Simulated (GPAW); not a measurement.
## 2H-VSSe monolayer: dipole along the normal against field, fitted and tested on a withheld row

System: 2H-VSSe monolayer, 1 Se, 1 V and 1 S in the cell. Cell as run: a = 3.265, b = 3.265, c = 21.088 Å, angles 90.0, 90.0, 120.0°, 3 atoms. From the study “2H-VSSe monolayer in an electric field”.

Method: GPAW, PAW setups; layer in a repeated cell with vacuum, relaxation of atoms and in-plane cell; induced dipole against applied field (GPAW 26.7.0). Settings shared by all rows: cutoff 400 eV. The relaxation of atoms and cell ran in a fully periodic cell without the dipole layer, so the atoms of this polar layer felt a small spurious field. One magnetic start was tried; another order may lie lower. The layer's cell and atoms come from the relaxation; spin-orbit coupling and temperature are left out.

Results; the value marked ? is withheld:

| field (V/Å) | dipole along the normal (e·Å) |
| --- | --- |
| -0.2 | -0.0759 |
| -0.1 | -0.0490 |
| -0.05 | -0.0355 |
| 0 | -0.0220 |
| 0.05 | ? |
| 0.1 | 0.0049 |
| 0.2 | 0.0318 |
| 0.3 | 0.0588 |

Choose a law, fit it, and give the withheld dipole along the normal (field = 0.05 V/Å).

**Law.** In a weak field the induced dipole is proportional to the field, so the points should lie on a straight line whose intercept is the permanent dipole. In symbols, p = c0 + c1 F, with dipole along the normal in e·Å.

**Fit.** Least squares on 7 rows: the means are 0.0357143 for F and -0.0124143 for the value; the sums about the means are Sxx = 0.183571 and Sxy = 0.0494486. So c1 = Sxy/Sxx = 0.26937 and c0 = -0.0124143 − c1 × 0.0357143 = -0.022035.

```csv
field (V/Å),computed,fit,computed − fit
-0.2,-0.0759,-0.07591,0.00001
-0.1,-0.0490,-0.04897,-0.00003
-0.05,-0.0355,-0.03550,0.00000
0,-0.0220,-0.02203,0.00004
0.1,0.0049,0.00490,0.00000
0.2,0.0318,0.03184,-0.00004
0.3,0.0588,0.05878,0.00002
```

The slope, 0.269 e Å²/V, is the response of the cell; times 14.40 eV Å it is a polarisability volume α of 3.88 Å³. Over the cell's area of 9.23 Å², 4πα/A = 5.28 Å, which in a slab model is d (1 − 1/ε).

**Prediction.** At field = 0.05 V/Å the law predicts -0.00857 e·Å. The computed value is -0.0086 e·Å, within one unit of its last digit of the prediction. The row lies between fitted rows, so this is an interpolation. The miss is of the size of the rounding of the printed values.

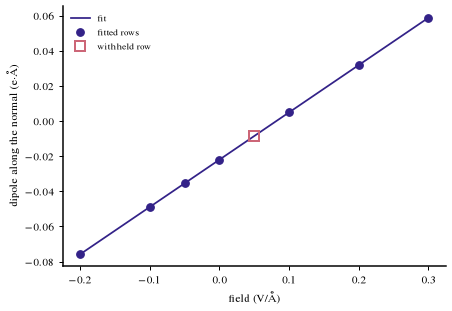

The rows, the fitted law and the withheld row.

Wall times in the study that this comes from, which may hold more runs than are used here (GPAW, whole script, PBE, spin-polarised, VSeS, 3 atoms, k-mesh 12×12, cutoff 400 eV): 8 runs, 64 s to 4.4 min each, on 1 thread of Arm Neoverse V1, shared host.

[Logs are printed without paths, hosts, clocks, repeated set-up lines and the standing remarks that a program may print on its own settings, such as how far it seeks lower states.]

[Hosts, paths, dates, database ids (printed as entryN), source tags and the programs' standing remarks are cut or masked in the printed files.]
